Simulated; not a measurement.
## Run report: Na$_{3}$N$_{2}$, single-point calculation

Na$_{3}$N$_{2}$ (P6/mmm, 5 atoms in the cell), computed with DFT, PBE, plane waves, PAW, no spin polarisation.

The structure was made by a generator, so it may or may not be a known phase.

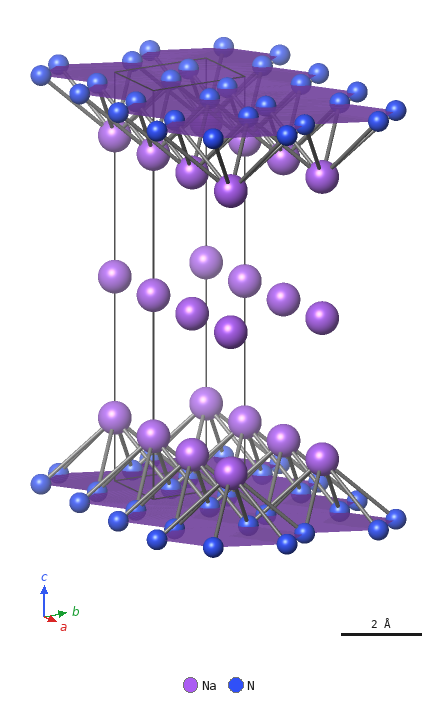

*The structure as given in the input (polyhedral view of the cell of the calculation, repeated 3 × 1 × 1, seen slightly off an axis; polyhedra are completed across the faces of the cell).*

## The input
```yaml
crystal:
  lattice:
    - [3.3436974417, 0.0, 0.0]
    - [-1.6718487208, 2.8957269271, 0.0]
    - [0.0, 0.0, 10.3407119545]
  atoms:
    - { symbol: Na, position: [0.0, 0.0, 0.1546073816] }
    - { symbol: Na, position: [0.0, 0.0, 0.8453926184] }
    - { symbol: Na, position: [0.0, 0.0, 0.5] }
    - { symbol: "N", position: [0.3333333333, 0.6666666667, 0.0] }
    - { symbol: "N", position: [0.6666666667, 0.3333333333, 0.0] }
basis:
  ecutwfc: 420
kpoints:
  mp_grid: { grid: [15, 15, 4], shift: [0.5, 0.5, 0.5] }
hamiltonian:
  xc: pbe
scf:
  occupations: { method: gaussian, width: 0.1 }
  lower_state_search: "off"
output:
  forces: true
  eigenvalues: true
  stress: true
```

Launched with:
```bash
dft run input.yaml --threads 1 --pin off --max-ram 2048MiB --backend cpu --events-out ev --progress --plain --runs-dir out
```

## Output
```
Warning: crystal.symmetry: narrowed to the stabiliser of the k-point mesh — unitary ops 24 → 8; excluded 16 operations that carry a point of the 15×15×4 mesh (shift [0.5, 0.5, 0.5]) off the mesh (the run samples exactly the mesh kpoints.mp_grid names, as under crystal.symmetry.detect: false, and its converged state has the mesh's symmetry, not the crystal's; ε∞, the Born charges and the force constants of a linear response (`dielectric:` by the response, `phonons.method: dfpt`) are averaged over those of the crystal's operations that the state keeps within a tolerance, where `mesh_tensors`, `unaveraged_element` or `gamma_mean_max_change_ev_ang2` stands beside them; a row that `dielectric.field_direction` solves alone is averaged likewise, with nothing beside; a Γ-centred mesh of equal divisions is mapped onto itself by every operation and keeps the whole group, as does a half-shifted one under kpoints.further_shifts: images)
Engine: dft, x86_64-unknown-linux-gnu
Pseudopotentials: kind: paw
Pseudopotential: Na, paw, valence charge 9, recommended cutoff 420 eV (normal), Na.paw
Pseudopotential: N, paw, valence charge 5, recommended cutoff 420 eV (normal), N.paw
Functional definition: PBE
  parameter kappa = 0.804
  parameter beta = 0.06672455060314922
  exchange = pbe_x(kappa = kappa, mu = beta*pi^2/3)
  correlation = pbe_c(beta = beta)
Crystal: 5 atoms, lattice volume = 100.123 Å³
Basis set: ecut = 420 eV, 1979 PW (Γ), exchange–correlation on 48×48×144 points (8 copies of the dense FFT grid, shifted against one another)
Bands: 24, of which v1, the nominal top of the filled ones, is band 19 counted from 1 (18 counted from 0)
Symmetry: 8 space group operations
k-points: 128 of 900
Non-local potential: Na, projectors of the file, l = 0: 3, l = 1: 2, l = 2: 1
Non-local potential: N, projectors of the file, l = 0: 2, l = 1: 2, l = 2: 1
PAW form: soft (Blöchl's): semilocal exchange-correlation on the pseudo side does not see the compensation charge
PAW one-centre angular grid: Na, 110 points (default); XC on 64 Gauss nodes
PAW one-centre angular grid: N, 110 points (default); XC on 64 Gauss nodes
Initial density: superposition of atomic densities (neutral atoms: chi_scale 0, normalization atom), corrected by the library's trained network
Initial wavefunctions: pseudopotential atomic-orbital guess
Functional: x = pbe(κ = 0.804, μ = 0.2195149727645171), c = pbe(β = 0.06672455060314922)
SCF iter   1: F=—  HF=-5222.994880 eV  |F-HF|=—  |Δ(HF+E_count)|=         —  Δρ=4.77e-3  dr2=1.95e-1  ethr=1.77e-3  ⟨swp⟩=5.2  Hψ=11622  notcnv=0
preconditioner: auto → LDOS  [metal: Δε(μ)=0.051 eV  Ē_g=6.232 eV  σ=0.100 eV  W_gap=0.27  n_scr=24 (ndim 8)  ℏωp=11.7 eV  f_vac=0.019  D(μ)=1.42/eV (n_scr^D=4)  β→1.0]
SCF iter   2: F=—  HF=-5222.973688 eV  |F-HF|=—  |Δ(HF+E_count)|=   2.12e-2  Δρ=1.54e-3  dr2=3.67e-3  ethr=5.27e-4  ⟨swp⟩=1.6  Hψ=4194  notcnv=0  defer=40
preconditioner: auto → Kerker (q_TF=auto, 2.311 Å⁻¹)  [metal: Δε(μ)=0.016 eV  Ē_g=6.200 eV  σ=0.100 eV  W_gap=0.09  n_scr=24 (ndim 8)  ℏωp=11.6 eV  f_vac=0.000  D(μ)=1.49/eV (n_scr^D=4)  β→0.5]
SCF iter   3: F=—  HF=-5222.975713 eV  |F-HF|=—  |Δ(HF+E_count)|=   2.03e-3  Δρ=4.88e-4  dr2=2.17e-4  ethr=9.91e-6  ⟨swp⟩=2.0  Hψ=3695  notcnv=0  defer=40
SCF iter   4: F=—  HF=-5222.976054 eV  |F-HF|=—  |Δ(HF+E_count)|=   3.41e-4  Δρ=1.49e-4  dr2=5.25e-5  ethr=5.86e-7  ⟨swp⟩=2.0  Hψ=3398  notcnv=0  defer=40
SCF iter   5: F=—  HF=-5222.976085 eV  |F-HF|=—  |Δ(HF+E_count)|=   3.13e-5  Δρ=6.60e-5  dr2=1.51e-5  ethr=1.42e-7  ⟨swp⟩=2.0  Hψ=4270  notcnv=0  defer=40
SCF iter   6: F=—  HF=-5222.976083 eV  |F-HF|=—  |Δ(HF+E_count)|=   2.39e-6  Δρ=2.83e-5  dr2=1.75e-6  ethr=4.08e-8  ⟨swp⟩=1.6  Hψ=3090  notcnv=0  defer=40
SCF iter   7: F=—  HF=-5222.976082 eV  |F-HF|=—  |Δ(HF+E_count)|=   4.97e-7  Δρ=1.06e-5  dr2=3.28e-7  ethr=4.73e-9  ⟨swp⟩=2.2  Hψ=4840  notcnv=0  defer=40
SCF iter   8: F=-5222.976082 eV  HF=-5222.976082 eV  |F-HF|=7.39e-10  |Δ(HF+E_count)|=   3.73e-8  Δρ=2.94e-6  dr2=1.14e-8  ethr=2.70e-10  ⟨swp⟩=6.6  Hψ=9983  notcnv=0
SCF 1 converged in 8 iterations: F = -5222.976082 eV  dr2 = 1.14e-8
  greatest PAW one-centre occupation: 0.999 electrons in one spin orbital (limit 2), on the Na atom at site 2 (counted from 0), in its partial waves of l = 0
SCF converged after 8 iterations
Free energy (F): -5222.976082 eV
Harris-Foulkes:  -5222.976082 eV  (|F-HF|=7.39e-10)
Internal energy: -5222.968631 eV  (E = F + TS)
E sigma→0 (E₀):  -5222.972357 eV
Entropy (-TS):   -0.007451 eV (-1.490 meV/atom)
Fermi energy:    3.494553 eV
--- Per-component energies (eV) ---
  E_band       = -703.594800
  E_kinetic    = 607.850809
  E_local      = -5648.365628  (includes V_loc(G=0)·N_el)
  E_nonlocal   = 439.806012
  E_hartree    = 2174.717114
  E_xc         = -233.973895
  E_vxc        = -298.760289  (∫ρ·V_xc dr)
  E_paw        = -1040.500364  (= ΣΔE_a)
  E_vpaw       = -153.557790  (= ΣTr[D̂ρ^β])
  E_aug_tail   = -0.000028  (compensation charges beyond the density's cutoff)
  E_ewald      = -1522.502652
  E_smearing   = -0.007451  (= −TS)
  E_closure    = 0.000000  (closes the sum)
  Σ components = -5222.976082   (vs F -5222.976082, Δ=0.00e0)
--- Forces (eV/Å), atoms counted from 1 ---
  atom   1  Na     0.00000000     0.00000000     0.03513447
  atom   2  Na    -0.00000000    -0.00000000    -0.03513447
  atom   3  Na     0.00000000     0.00000000     0.00000000
  atom   4  N     -0.01224649     0.00707051    -0.00000000
  atom   5  N      0.01224649    -0.00707051     0.00000000
  max |Σ_I F_I| component: 2.22e-16 eV/Å
--- Stress (GPa, compression-positive) ---
       -0.160722       0.012623      -0.000000
        0.012623      -0.146146       0.000000
       -0.000000       0.000000       0.103622
  P = ⅓ Tr σ = -0.0677 GPa (-0.677 kbar)
--- Band table (eV; the first three rows and the last of 128) ---
  k-point 0: bands = ["-49.4905", "-48.6241", "-48.6212", "-21.4052", "-21.3834", "-21.3809", "-20.6277", "-20.5447", "-20.5085", "-20.5056", "-20.5022", "-20.4997", "-13.4971", "-5.1410", "-1.5565", "-0.6488", "-0.4509", "0.7173", "2.6939", "4.6387", "4.6652", "4.8927", "4.9803", "8.5127"]
  k-point 1: bands = ["-49.4905", "-48.6241", "-48.6212", "-21.4052", "-21.3834", "-21.3809", "-20.6276", "-20.5448", "-20.5085", "-20.5056", "-20.5022", "-20.4997", "-13.4971", "-5.1410", "-1.5668", "-0.6488", "-0.4509", "0.8429", "2.3359", "4.6384", "4.8701", "4.9803", "5.3195", "7.5848"]
  k-point 2: bands = ["-49.4899", "-48.6235", "-48.6206", "-21.4039", "-21.3919", "-21.3830", "-20.6238", "-20.5432", "-20.5190", "-20.5114", "-20.5079", "-20.5018", "-13.3713", "-5.6578", "-1.4169", "-0.8216", "-0.0747", "0.9200", "2.8724", "4.4416", "4.7542", "5.0001", "5.2910", "8.6765"]
  k-point 127: bands = ["-49.4848", "-48.6181", "-48.6154", "-21.4621", "-21.3997", "-21.3934", "-20.6120", "-20.5878", "-20.5842", "-20.5301", "-20.5269", "-20.5189", "-11.5433", "-9.4557", "-1.8336", "0.4706", "0.8913", "2.1295", "4.8427", "5.4454", "6.3341", "6.4872", "6.7687", "7.6175"]
```

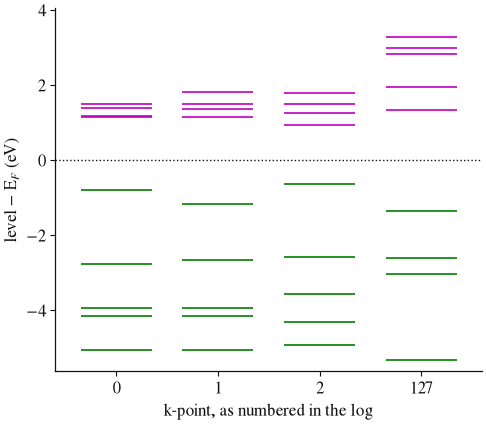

*Kohn–Sham levels near the Fermi level (dotted) at the few k-points that the log prints; levels within 0.02 eV of each other stand side by side.*

The system is metallic on the full mesh.

## Key numbers

```tsv
quantity	value
outcome	converged
space group (tolerance 0.01 Å)	P6/mmm (191)
electrons treated	37
free energy	−5222.9761 eV
Fermi energy	3.495 eV
gap on the k-point mesh	none (metallic)
pressure	−0.07 GPa
largest force (length of the vector)	0.035 eV/Å
hardware	1 thread of Intel Xeon (Granite Rapids), 64 GiB of memory available, shared host
wall time	5.7 s
peak memory	0.52 GiB
```

## Remarks

Settings chosen away from the usual ones: kpoints.mp_grid.shift set to [0.5, 0.5, 0.5]; scf.lower_state_search set to off. The program warns: the k-point mesh lowers the symmetry that the run can use. The cell holds an odd number of electrons but the run has no spin polarisation, so it comes out as a metal.
